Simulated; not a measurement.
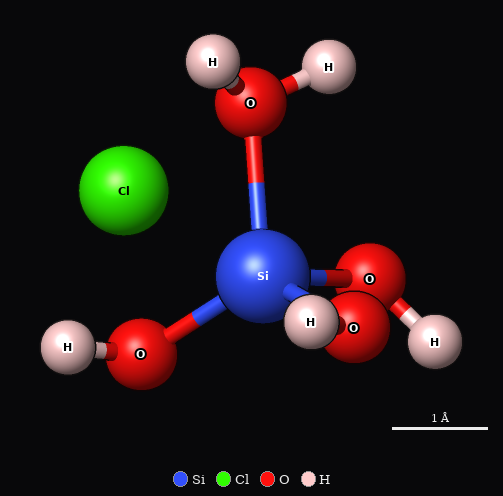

The structure as given in the input (ball-and-stick view, seen at a tilt). Bond lengths as drawn: H–O 0.96 to 0.99 Å and O–Si 1.64 to 1.87 Å.

## Molecular dynamics, with input and output: SiH5ClO4 (part 1 of 3)

SiH5ClO4, computed with RKS PBE0/def2-SVP.

It belongs to a series of runs on one base structure; here: dynamics from the highest image of the converged band.

**Input file**
```yaml
crystal:
  periodic: [false, false, false]
  atoms:
    - { symbol: Si, position_ang: [-0.065762, -0.322815, 0.181021] }
    - { symbol: Cl, position_ang: [2.051154, 0.549548, -0.681176] }
    - { symbol: O, position_ang: [0.688356, -0.702416, 1.587146] }
    - { symbol: O, position_ang: [-1.69081, -0.375825, 0.572198] }
    - { symbol: O, position_ang: [-0.100174, -1.283146, -1.163667] }
    - { symbol: H, position_ang: [0.408018, 1.883429, -0.498408] }
    - { symbol: O, position_ang: [-0.333489, 1.523167, 0.042969] }
    - { symbol: H, position_ang: [1.641156, -0.563389, 1.522601] }
    - { symbol: H, position_ang: [-2.117995, -1.187716, 0.28484] }
    - { symbol: H, position_ang: [0.752194, -1.284682, -1.617577] }
    - { symbol: H, position_ang: [-1.232649, 1.763845, -0.229949] }
basis:
  gaussian: { orbitals: def2-SVP }
hamiltonian:
  xc: pbe0
md:
  timestep: 0.5
  n_steps: 200
  ensemble: nve
  temperature: 100.0
  initial_velocities: maxwell_boltzmann
  seed: 4692
```

Run as:
```bash
dft run input.yaml --threads 2 --pin off --max-ram 3072MiB --backend cpu --events-out ev --progress --plain --runs-dir out
```

**Output**
```
Engine: dft, x86_64-unknown-linux-gnu
Functional definition: PBE0
  parameter a = 0.25
  parameter kappa = 0.804
  parameter beta = 0.06672455060314922
  exchange = (1 - a)*pbe_x(kappa = kappa, mu = beta*pi^2/3) + a*exact_x
  correlation = pbe_c(beta = beta)
1174 factors; integrals over basis functions are off by at most 4.3e-4 eV
mean field evaluation 1: about -28634.7452 eV, gradient 8.1e1 eV
mean field evaluation 2: about -28624.0924 eV, gradient 1.1e2 eV
mean field evaluation 4: about -28645.8477 eV, gradient 3.0e0 eV
mean field evaluation 8: about -28645.8623 eV, gradient 5.4e-2 eV
mean field evaluation 16: about -28645.8623 eV, gradient 1.2e-5 eV
mean field -28645.86226892 eV, -1052.7160215200 hartree, gradient 1.2e-5 eV, S^2 0.000000; 0 other end points of the search recorded, 0 dependent functions left out
the calculation of the forces begins
reference -28645.86229210 eV, -1052.7160223718 hartree; 34, 34 occupied and 83, 83 virtual orbitals, 1174 factors
md step     0: t =     0.00 fs  T =   100.0 K  F+E_penalty+E_count = -28645.86226892 eV  E_kin = 0.116334 eV  conserved = -28645.74593492 eV  (25 SCF iters)
these checks for a lower state are left out or cut short: starts, cluster_reference, orbital_swaps, neighbouring_geometries, increment
1174 factors; integrals over basis functions are off by at most 4.3e-4 eV
mean field -28645.85951910 eV, -1052.7159204658 hartree, gradient 4.6e-5 eV, S^2 0.000000; 0 other end points of the search recorded, 0 dependent functions left out
the calculation of the forces begins
reference -28645.85954229 eV, -1052.7159213181 hartree; 34, 34 occupied and 83, 83 virtual orbitals, 1174 factors
md step     1: t =     0.50 fs  T =    97.7 K  F+E_penalty+E_count = -28645.85951910 eV  E_kin = 0.113661 eV  conserved = -28645.74585830 eV  (26 SCF iters)
[... from here on the SCF iterations and repeated set-up lines of each step are left out, up to the last step ...]
md step     2: t =     1.00 fs  T =    92.0 K  F+E_penalty+E_count = -28645.85265740 eV  E_kin = 0.106992 eV  conserved = -28645.74566501 eV  (26 SCF iters)
md step     3: t =     1.50 fs  T =    85.3 K  F+E_penalty+E_count = -28645.84469309 eV  E_kin = 0.099240 eV  conserved = -28645.74545259 eV  (26 SCF iters)
md step     4: t =     2.00 fs  T =    80.5 K  F+E_penalty+E_count = -28645.83893171 eV  E_kin = 0.093606 eV  conserved = -28645.74532573 eV  (26 SCF iters)
md step     5: t =     2.50 fs  T =    79.1 K  F+E_penalty+E_count = -28645.83734989 eV  E_kin = 0.092005 eV  conserved = -28645.74534518 eV  (26 SCF iters)
md step     6: t =     3.00 fs  T =    80.9 K  F+E_penalty+E_count = -28645.83965048 eV  E_kin = 0.094151 eV  conserved = -28645.74549914 eV  (26 SCF iters)
md step     7: t =     3.50 fs  T =    84.0 K  F+E_penalty+E_count = -28645.84344386 eV  E_kin = 0.097733 eV  conserved = -28645.74571037 eV  (26 SCF iters)
md step     8: t =     4.00 fs  T =    85.6 K  F+E_penalty+E_count = -28645.84544982 eV  E_kin = 0.099576 eV  conserved = -28645.74587351 eV  (25 SCF iters)
md step     9: t =     4.50 fs  T =    83.6 K  F+E_penalty+E_count = -28645.84313865 eV  E_kin = 0.097234 eV  conserved = -28645.74590451 eV  (25 SCF iters)
md step    10: t =     5.00 fs  T =    77.6 K  F+E_penalty+E_count = -28645.83603606 eV  E_kin = 0.090254 eV  conserved = -28645.74578186 eV  (26 SCF iters)
md step    11: t =     5.50 fs  T =    69.2 K  F+E_penalty+E_count = -28645.82604667 eV  E_kin = 0.080484 eV  conserved = -28645.74556226 eV  (25 SCF iters)
md step    12: t =     6.00 fs  T =    61.2 K  F+E_penalty+E_count = -28645.81656304 eV  E_kin = 0.071205 eV  conserved = -28645.74535809 eV  (26 SCF iters)
md step    13: t =     6.50 fs  T =    56.3 K  F+E_penalty+E_count = -28645.81073042 eV  E_kin = 0.065452 eV  conserved = -28645.74527820 eV  (23 SCF iters)
md step    14: t =     7.00 fs  T =    55.4 K  F+E_penalty+E_count = -28645.80977864 eV  E_kin = 0.064415 eV  conserved = -28645.74536383 eV  (22 SCF iters)
md step    15: t =     7.50 fs  T =    57.4 K  F+E_penalty+E_count = -28645.81239195 eV  E_kin = 0.066829 eV  conserved = -28645.74556340 eV  (22 SCF iters)
md step    16: t =     8.00 fs  T =    59.9 K  F+E_penalty+E_count = -28645.81549340 eV  E_kin = 0.069728 eV  conserved = -28645.74576564 eV  (25 SCF iters)
md step    17: t =     8.50 fs  T =    60.2 K  F+E_penalty+E_count = -28645.81594983 eV  E_kin = 0.070085 eV  conserved = -28645.74586490 eV  (25 SCF iters)
md step    18: t =     9.00 fs  T =    57.1 K  F+E_penalty+E_count = -28645.81220665 eV  E_kin = 0.066391 eV  conserved = -28645.74581526 eV  (25 SCF iters)
md step    19: t =     9.50 fs  T =    51.0 K  F+E_penalty+E_count = -28645.80501445 eV  E_kin = 0.059368 eV  conserved = -28645.74564688 eV  (25 SCF iters)
md step    20: t =    10.00 fs  T =    44.3 K  F+E_penalty+E_count = -28645.79697309 eV  E_kin = 0.051527 eV  conserved = -28645.74544595 eV  (23 SCF iters)
md step    21: t =    10.50 fs  T =    39.4 K  F+E_penalty+E_count = -28645.79119564 eV  E_kin = 0.045884 eV  conserved = -28645.74531174 eV  (22 SCF iters)
md step    22: t =    11.00 fs  T =    38.2 K  F+E_penalty+E_count = -28645.78976188 eV  E_kin = 0.044452 eV  conserved = -28645.74531024 eV  (23 SCF iters)
md step    23: t =    11.50 fs  T =    40.6 K  F+E_penalty+E_count = -28645.79269540 eV  E_kin = 0.047253 eV  conserved = -28645.74544221 eV  (22 SCF iters)
md step    24: t =    12.00 fs  T =    45.0 K  F+E_penalty+E_count = -28645.79795138 eV  E_kin = 0.052308 eV  conserved = -28645.74564327 eV  (23 SCF iters)
md step    25: t =    12.50 fs  T =    48.7 K  F+E_penalty+E_count = -28645.80242060 eV  E_kin = 0.056607 eV  conserved = -28645.74581380 eV  (26 SCF iters)
md step    26: t =    13.00 fs  T =    49.5 K  F+E_penalty+E_count = -28645.80347718 eV  E_kin = 0.057610 eV  conserved = -28645.74586690 eV  (26 SCF iters)
md step    27: t =    13.50 fs  T =    46.9 K  F+E_penalty+E_count = -28645.80032332 eV  E_kin = 0.054551 eV  conserved = -28645.74577245 eV  (25 SCF iters)
md step    28: t =    14.00 fs  T =    42.0 K  F+E_penalty+E_count = -28645.79443823 eV  E_kin = 0.048860 eV  conserved = -28645.74557846 eV  (22 SCF iters)
md step    29: t =    14.50 fs  T =    37.3 K  F+E_penalty+E_count = -28645.78882330 eV  E_kin = 0.043433 eV  conserved = -28645.74539064 eV  (23 SCF iters)
md step    30: t =    15.00 fs  T =    35.3 K  F+E_penalty+E_count = -28645.78637305 eV  E_kin = 0.041059 eV  conserved = -28645.74531434 eV  (23 SCF iters)
md step    31: t =    15.50 fs  T =    36.9 K  F+E_penalty+E_count = -28645.78826509 eV  E_kin = 0.042874 eV  conserved = -28645.74539066 eV  (21 SCF iters)
md step    32: t =    16.00 fs  T =    41.0 K  F+E_penalty+E_count = -28645.79332696 eV  E_kin = 0.047754 eV  conserved = -28645.74557330 eV  (22 SCF iters)
md step    33: t =    16.50 fs  T =    45.5 K  F+E_penalty+E_count = -28645.79873850 eV  E_kin = 0.052978 eV  conserved = -28645.74576008 eV  (22 SCF iters)
md step    34: t =    17.00 fs  T =    47.9 K  F+E_penalty+E_count = -28645.80159682 eV  E_kin = 0.055742 eV  conserved = -28645.74585436 eV  (25 SCF iters)
md step    35: t =    17.50 fs  T =    46.9 K  F+E_penalty+E_count = -28645.80041478 eV  E_kin = 0.054601 eV  conserved = -28645.74581415 eV  (25 SCF iters)
md step    36: t =    18.00 fs  T =    43.1 K  F+E_penalty+E_count = -28645.79579037 eV  E_kin = 0.050125 eV  conserved = -28645.74566567 eV  (25 SCF iters)
md step    37: t =    18.50 fs  T =    38.3 K  F+E_penalty+E_count = -28645.79001185 eV  E_kin = 0.044527 eV  conserved = -28645.74548528 eV  (22 SCF iters)
md step    38: t =    19.00 fs  T =    34.8 K  F+E_penalty+E_count = -28645.78587623 eV  E_kin = 0.040515 eV  conserved = -28645.74536104 eV  (22 SCF iters)
md step    39: t =    19.50 fs  T =    34.4 K  F+E_penalty+E_count = -28645.78531465 eV  E_kin = 0.039962 eV  conserved = -28645.74535233 eV  (22 SCF iters)
md step    40: t =    20.00 fs  T =    37.0 K  F+E_penalty+E_count = -28645.78846575 eV  E_kin = 0.043003 eV  conserved = -28645.74546236 eV  (22 SCF iters)
md step    41: t =    20.50 fs  T =    41.3 K  F+E_penalty+E_count = -28645.79362543 eV  E_kin = 0.047989 eV  conserved = -28645.74563681 eV  (25 SCF iters)
md step    42: t =    21.00 fs  T =    45.0 K  F+E_penalty+E_count = -28645.79809559 eV  E_kin = 0.052307 eV  conserved = -28645.74578846 eV  (25 SCF iters)
md step    43: t =    21.50 fs  T =    46.2 K  F+E_penalty+E_count = -28645.79954086 eV  E_kin = 0.053703 eV  conserved = -28645.74583828 eV  (26 SCF iters)
md step    44: t =    22.00 fs  T =    44.2 K  F+E_penalty+E_count = -28645.79721089 eV  E_kin = 0.051455 eV  conserved = -28645.74575569 eV  (25 SCF iters)
md step    45: t =    22.50 fs  T =    40.2 K  F+E_penalty+E_count = -28645.79240081 eV  E_kin = 0.046821 eV  conserved = -28645.74557954 eV  (26 SCF iters)
md step    46: t =    23.00 fs  T =    36.5 K  F+E_penalty+E_count = -28645.78783637 eV  E_kin = 0.042433 eV  conserved = -28645.74540371 eV  (22 SCF iters)
md step    47: t =    23.50 fs  T =    35.2 K  F+E_penalty+E_count = -28645.78622714 eV  E_kin = 0.040902 eV  conserved = -28645.74532559 eV  (22 SCF iters)
md step    48: t =    24.00 fs  T =    37.3 K  F+E_penalty+E_count = -28645.78877367 eV  E_kin = 0.043386 eV  conserved = -28645.74538795 eV  (23 SCF iters)
md step    49: t =    24.50 fs  T =    42.1 K  F+E_penalty+E_count = -28645.79451531 eV  E_kin = 0.048963 eV  conserved = -28645.74555275 eV  (23 SCF iters)
md step    50: t =    25.00 fs  T =    47.4 K  F+E_penalty+E_count = -28645.80090649 eV  E_kin = 0.055179 eV  conserved = -28645.74572735 eV  (26 SCF iters)
md step    51: t =    25.50 fs  T =    51.1 K  F+E_penalty+E_count = -28645.80523462 eV  E_kin = 0.059414 eV  conserved = -28645.74582043 eV  (26 SCF iters)
md step    52: t =    26.00 fs  T =    51.8 K  F+E_penalty+E_count = -28645.80603468 eV  E_kin = 0.060246 eV  conserved = -28645.74578916 eV  (26 SCF iters)
md step    53: t =    26.50 fs  T =    50.0 K  F+E_penalty+E_count = -28645.80376783 eV  E_kin = 0.058113 eV  conserved = -28645.74565468 eV  (26 SCF iters)
md step    54: t =    27.00 fs  T =    47.3 K  F+E_penalty+E_count = -28645.80050686 eV  E_kin = 0.055020 eV  conserved = -28645.74548649 eV  (25 SCF iters)
md step    55: t =    27.50 fs  T =    46.0 K  F+E_penalty+E_count = -28645.79885901 eV  E_kin = 0.053491 eV  conserved = -28645.74536812 eV  (22 SCF iters)
md step    56: t =    28.00 fs  T =    47.5 K  F+E_penalty+E_count = -28645.80066429 eV  E_kin = 0.055306 eV  conserved = -28645.74535834 eV  (23 SCF iters)
md step    57: t =    28.50 fs  T =    52.1 K  F+E_penalty+E_count = -28645.80607923 eV  E_kin = 0.060616 eV  conserved = -28645.74546356 eV  (22 SCF iters)
md step    58: t =    29.00 fs  T =    58.3 K  F+E_penalty+E_count = -28645.81347785 eV  E_kin = 0.067844 eV  conserved = -28645.74563434 eV  (25 SCF iters)
md step    59: t =    29.50 fs  T =    64.0 K  F+E_penalty+E_count = -28645.82022343 eV  E_kin = 0.074436 eV  conserved = -28645.74578757 eV  (26 SCF iters)
md step    60: t =    30.00 fs  T =    67.1 K  F+E_penalty+E_count = -28645.82395640 eV  E_kin = 0.078110 eV  conserved = -28645.74584668 eV  (25 SCF iters)
md step    61: t =    30.50 fs  T =    67.1 K  F+E_penalty+E_count = -28645.82378249 eV  E_kin = 0.078003 eV  conserved = -28645.74577919 eV  (25 SCF iters)
md step    62: t =    31.00 fs  T =    64.6 K  F+E_penalty+E_count = -28645.82076331 eV  E_kin = 0.075146 eV  conserved = -28645.74561779 eV  (27 SCF iters)
md step    63: t =    31.50 fs  T =    61.8 K  F+E_penalty+E_count = -28645.81739777 eV  E_kin = 0.071949 eV  conserved = -28645.74544840 eV  (25 SCF iters)
md step    64: t =    32.00 fs  T =    61.0 K  F+E_penalty+E_count = -28645.81629224 eV  E_kin = 0.070927 eV  conserved = -28645.74536550 eV  (22 SCF iters)
md step    65: t =    32.50 fs  T =    63.0 K  F+E_penalty+E_count = -28645.81871528 eV  E_kin = 0.073299 eV  conserved = -28645.74541636 eV  (22 SCF iters)
md step    66: t =    33.00 fs  T =    67.3 K  F+E_penalty+E_count = -28645.82387627 eV  E_kin = 0.078304 eV  conserved = -28645.74557244 eV  (26 SCF iters)
md step    67: t =    33.50 fs  T =    71.9 K  F+E_penalty+E_count = -28645.82935969 eV  E_kin = 0.083612 eV  conserved = -28645.74574807 eV  (26 SCF iters)
md step    68: t =    34.00 fs  T =    74.4 K  F+E_penalty+E_count = -28645.83243836 eV  E_kin = 0.086587 eV  conserved = -28645.74585124 eV  (25 SCF iters)
md step    69: t =    34.50 fs  T =    73.6 K  F+E_penalty+E_count = -28645.83149544 eV  E_kin = 0.085663 eV  conserved = -28645.74583205 eV  (25 SCF iters)
md step    70: t =    35.00 fs  T =    69.7 K  F+E_penalty+E_count = -28645.82680899 eV  E_kin = 0.081106 eV  conserved = -28645.74570298 eV  (25 SCF iters)
md step    71: t =    35.50 fs  T =    64.3 K  F+E_penalty+E_count = -28645.82036857 eV  E_kin = 0.074840 eV  conserved = -28645.74552847 eV  (25 SCF iters)
md step    72: t =    36.00 fs  T =    59.7 K  F+E_penalty+E_count = -28645.81487642 eV  E_kin = 0.069483 eV  conserved = -28645.74539342 eV  (23 SCF iters)
md step    73: t =    36.50 fs  T =    57.6 K  F+E_penalty+E_count = -28645.81242644 eV  E_kin = 0.067063 eV  conserved = -28645.74536365 eV  (22 SCF iters)
md step    74: t =    37.00 fs  T =    58.5 K  F+E_penalty+E_count = -28645.81348218 eV  E_kin = 0.068028 eV  conserved = -28645.74545397 eV  (22 SCF iters)
md step    75: t =    37.50 fs  T =    61.1 K  F+E_penalty+E_count = -28645.81665039 eV  E_kin = 0.071031 eV  conserved = -28645.74561951 eV  (23 SCF iters)
md step    76: t =    38.00 fs  T =    63.3 K  F+E_penalty+E_count = -28645.81938096 eV  E_kin = 0.073604 eV  conserved = -28645.74577657 eV  (26 SCF iters)
md step    77: t =    38.50 fs  T =    63.1 K  F+E_penalty+E_count = -28645.81926496 eV  E_kin = 0.073421 eV  conserved = -28645.74584387 eV  (26 SCF iters)
md step    78: t =    39.00 fs  T =    59.7 K  F+E_penalty+E_count = -28645.81529016 eV  E_kin = 0.069506 eV  conserved = -28645.74578405 eV  (25 SCF iters)
md step    79: t =    39.50 fs  T =    54.0 K  F+E_penalty+E_count = -28645.80841169 eV  E_kin = 0.062787 eV  conserved = -28645.74562467 eV  (25 SCF iters)
md step    80: t =    40.00 fs  T =    47.9 K  F+E_penalty+E_count = -28645.80111615 eV  E_kin = 0.055669 eV  conserved = -28645.74544672 eV  (22 SCF iters)
md step    81: t =    40.50 fs  T =    43.7 K  F+E_penalty+E_count = -28645.79616472 eV  E_kin = 0.050822 eV  conserved = -28645.74534312 eV  (22 SCF iters)
md step    82: t =    41.00 fs  T =    42.8 K  F+E_penalty+E_count = -28645.79516097 eV  E_kin = 0.049793 eV  conserved = -28645.74536772 eV  (22 SCF iters)
md step    83: t =    41.50 fs  T =    44.9 K  F+E_penalty+E_count = -28645.79772235 eV  E_kin = 0.052217 eV  conserved = -28645.74550539 eV  (23 SCF iters)
md step    84: t =    42.00 fs  T =    48.2 K  F+E_penalty+E_count = -28645.80171292 eV  E_kin = 0.056032 eV  conserved = -28645.74568139 eV  (23 SCF iters)
md step    85: t =    42.50 fs  T =    50.4 K  F+E_penalty+E_count = -28645.80439308 eV  E_kin = 0.058589 eV  conserved = -28645.74580391 eV  (25 SCF iters)
md step    86: t =    43.00 fs  T =    49.9 K  F+E_penalty+E_count = -28645.80384035 eV  E_kin = 0.058028 eV  conserved = -28645.74581218 eV  (25 SCF iters)
md step    87: t =    43.50 fs  T =    46.6 K  F+E_penalty+E_count = -28645.79989841 eV  E_kin = 0.054194 eV  conserved = -28645.74570462 eV  (25 SCF iters)
md step    88: t =    44.00 fs  T =    41.8 K  F+E_penalty+E_count = -28645.79421098 eV  E_kin = 0.048674 eV  conserved = -28645.74553657 eV  (23 SCF iters)
md step    89: t =    44.50 fs  T =    37.8 K  F+E_penalty+E_count = -28645.78936602 eV  E_kin = 0.043973 eV  conserved = -28645.74539269 eV  (22 SCF iters)
md step    90: t =    45.00 fs  T =    36.3 K  F+E_penalty+E_count = -28645.78758348 eV  E_kin = 0.042238 eV  conserved = -28645.74534550 eV  (22 SCF iters)
md step    91: t =    45.50 fs  T =    38.0 K  F+E_penalty+E_count = -28645.78959323 eV  E_kin = 0.044175 eV  conserved = -28645.74541852 eV  (22 SCF iters)
md step    92: t =    46.00 fs  T =    41.9 K  F+E_penalty+E_count = -28645.79427147 eV  E_kin = 0.048698 eV  conserved = -28645.74557373 eV  (22 SCF iters)
md step    93: t =    46.50 fs  T =    46.0 K  F+E_penalty+E_count = -28645.79922705 eV  E_kin = 0.053495 eV  conserved = -28645.74573172 eV  (22 SCF iters)
md step    94: t =    47.00 fs  T =    48.3 K  F+E_penalty+E_count = -28645.80202638 eV  E_kin = 0.056213 eV  conserved = -28645.74581361 eV  (25 SCF iters)
md step    95: t =    47.50 fs  T =    47.8 K  F+E_penalty+E_count = -28645.80141111 eV  E_kin = 0.055629 eV  conserved = -28645.74578164 eV  (26 SCF iters)
md step    96: t =    48.00 fs  T =    44.9 K  F+E_penalty+E_count = -28645.79788688 eV  E_kin = 0.052231 eV  conserved = -28645.74565586 eV  (25 SCF iters)
md step    97: t =    48.50 fs  T =    41.2 K  F+E_penalty+E_count = -28645.79341350 eV  E_kin = 0.047912 eV  conserved = -28645.74550191 eV  (22 SCF iters)
md step    98: t =    49.00 fs  T =    38.7 K  F+E_penalty+E_count = -28645.79038570 eV  E_kin = 0.044988 eV  conserved = -28645.74539758 eV  (22 SCF iters)
md step    99: t =    49.50 fs  T =    38.7 K  F+E_penalty+E_count = -28645.79042576 eV  E_kin = 0.045031 eV  conserved = -28645.74539455 eV  (22 SCF iters)
md step   100: t =    50.00 fs  T =    41.3 K  F+E_penalty+E_count = -28645.79357878 eV  E_kin = 0.048085 eV  conserved = -28645.74549414 eV  (22 SCF iters)
md step   101: t =    50.50 fs  T =    45.3 K  F+E_penalty+E_count = -28645.79829770 eV  E_kin = 0.052652 eV  conserved = -28645.74564543 eV  (22 SCF iters)
md step   102: t =    51.00 fs  T =    48.5 K  F+E_penalty+E_count = -28645.80223630 eV  E_kin = 0.056466 eV  conserved = -28645.74577016 eV  (26 SCF iters)
md step   103: t =    51.50 fs  T =    49.6 K  F+E_penalty+E_count = -28645.80346035 eV  E_kin = 0.057657 eV  conserved = -28645.74580332 eV  (26 SCF iters)
md step   104: t =    52.00 fs  T =    47.9 K  F+E_penalty+E_count = -28645.80145140 eV  E_kin = 0.055724 eV  conserved = -28645.74572752 eV  (26 SCF iters)
md step   105: t =    52.50 fs  T =    44.5 K  F+E_penalty+E_count = -28645.79737360 eV  E_kin = 0.051791 eV  conserved = -28645.74558263 eV  (26 SCF iters)
md step   106: t =    53.00 fs  T =    41.3 K  F+E_penalty+E_count = -28645.79345854 eV  E_kin = 0.048014 eV  conserved = -28645.74544460 eV  (22 SCF iters)
md step   107: t =    53.50 fs  T =    39.9 K  F+E_penalty+E_count = -28645.79183462 eV  E_kin = 0.046450 eV  conserved = -28645.74538468 eV  (26 SCF iters)
```

The PBE0/def2-SVP dynamics run behind this (11 atoms in its input) took 5.9 min on 2 threads of Intel Xeon 6975P-C (Granite Rapids), with a peak memory of 0.3 GiB. The host was shared, and the program was a development build.
